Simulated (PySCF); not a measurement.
**C4H2O3, SMILES `O=C1C=CC(=O)O1`: what the electrons do**

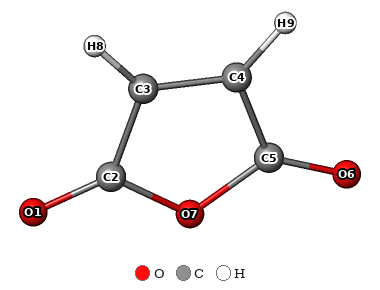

The molecule, with its atoms numbered as below. No frequency check shows the geometry to be a minimum.

Geometry (Å), atoms numbered from 1:

```
O1       2.2291    0.6016    0.0000
C2       1.1237    0.1642    0.0000
C3       0.6646   -1.2550    0.0000
C4      -0.6646   -1.2550    0.0000
C5      -1.1237    0.1642    0.0000
O6      -2.2291    0.6016    0.0000
O7      -0.0000    0.9516    0.0000
H8       1.3575   -2.0745    0.0000
H9      -1.3575   -2.0745    0.0000
```

Part 1: Removing or adding an electron

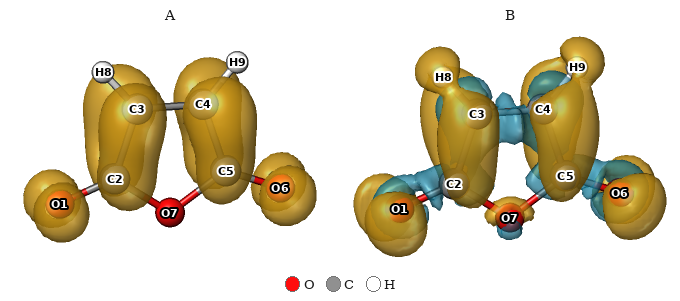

The Fukui function f⁺ from two separate SCF calculations and the density of the LUMO, at ±0.02 e/Å³ (yellow positive, teal negative).

PySCF calculation, CAM-B3LYP/aug-cc-pVDZ, gas phase; geometry: GFN2-xTB.

**Which panel is which, and how good is the frozen-orbital picture?**

B is f⁺ (it has negative regions), A the LUMO density. The LUMO lies on C3 and C4 (20 % each), C2 and C5 (13 % each) and O1 and O6 (13 % each); f⁺ (Hirshfeld-condensed) is largest on O1 and O6 (0.15 each), C3 and C4 (0.14 each) and C2 and C5 (0.10 each); the vertical electron affinity is 1.24 eV (the stability of the anion's solution wasn't checked). Relaxation shifts 18 % of the electron between atoms. The orbital energy is −2.12 eV.

Part 2: Localised orbitals

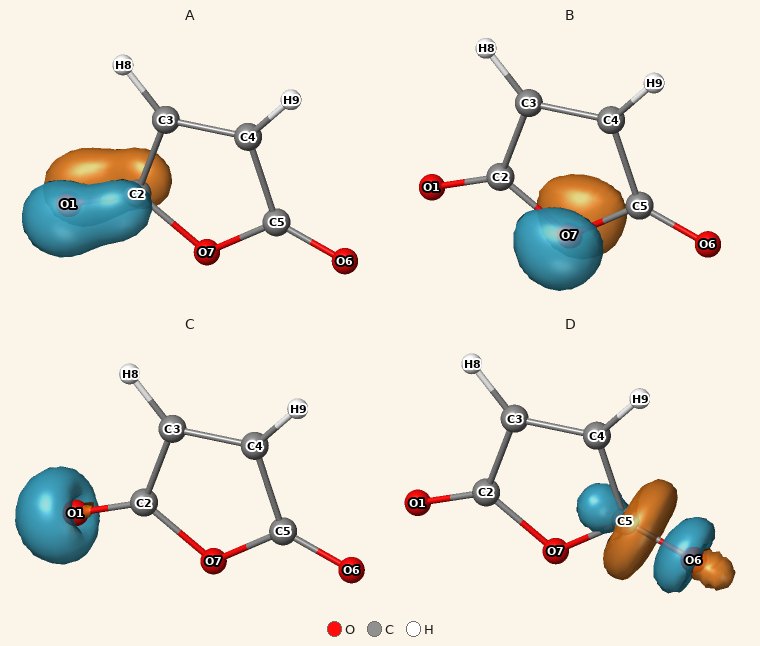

Intrinsic bond orbitals (IBO), occupied and valence-virtual; each surface holds about 70 % of the orbital's density. Energies are diagonal elements of the Fock matrix.

Level of theory: PBE/def2-SVPD (PySCF), at a geometry from GFN2-xTB.

**Identify each orbital.**

By panel:
- A: π bond O1–C2 (O1 65 %, C2 32 %; −10.5 eV)
- B: p-type lone pair on O7, partly delocalised onto C5 and C2 (O7 85 %, C5 6 %, C2 6 %; −10.6 eV)
- C: lone pair on O1 (sp0.8-type) (O1 100 %; −13.9 eV)
- D: σ* orbital C5–O6 (C5 60 %, O6 39 %; 13.3 eV)

Part 3: Magnetic shielding

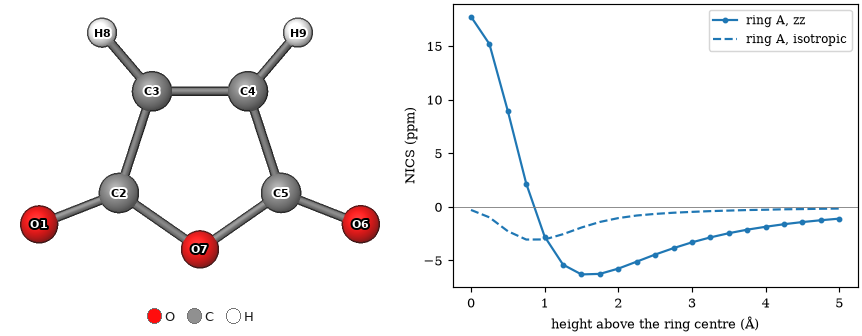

GIAO NICS scans along the ring normals; ring A: 5-membered ring C2/C3/C4/C5/O7.

Level of theory: B3LYP/6-31G* (PySCF), at a geometry from GFN2-xTB.

**What does each scan say about the ring current?**

Ring A is neither clearly diatropic nor paratropic (non-aromatic): NICSzz reaches +17.7 ppm at 0.00 Å; NICS(0) = −0.3, NICS(1) = −3.0, NICS(1)zz = −2.8 ppm.

Part 4: The π system

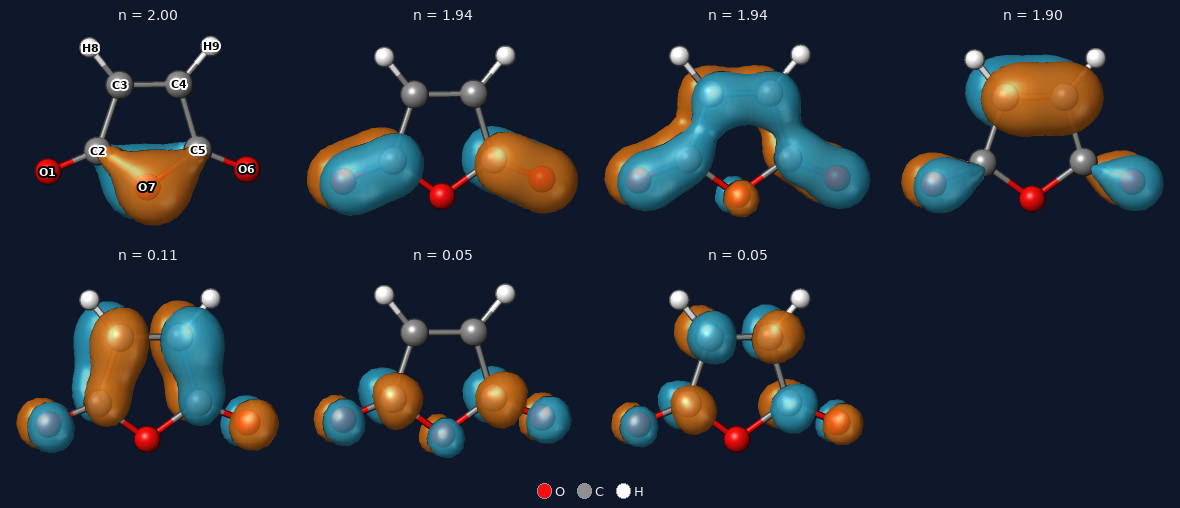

Natural orbitals of the π active space, CASSCF(8,7), singlet state, in order of falling occupation.

Method: def2-SVP basis; geometry: GFN2-xTB; program: PySCF.

**How multiconfigurational is the state?**

The leading determinant weighs 0.89; the effective number of unpaired electrons, Σ n²(2−n)², is 0.13; the most occupied of the weakly occupied orbitals holds 0.11 e, as in an ordinary closed-shell π system. The active space lowers the energy by 2.43 eV against Hartree–Fock.

**Where does the lowest triplet lie relative to the singlet, at this geometry and within this active space?**

4.01 eV above it by strongly contracted NEVPT2 (+3.94 eV by CASSCF); a small basis tends to put such gaps a few tenths of an eV too high. This is a vertical energy for π states alone; a state that uses lone pairs or σ orbitals may lie lower.

The PySCF runs shown took 96 s, 22 s, 22 s and 24 s on 1 thread of Intel(R) Xeon(R) Platinum 8488C (Sapphire Rapids), with other jobs on the host.
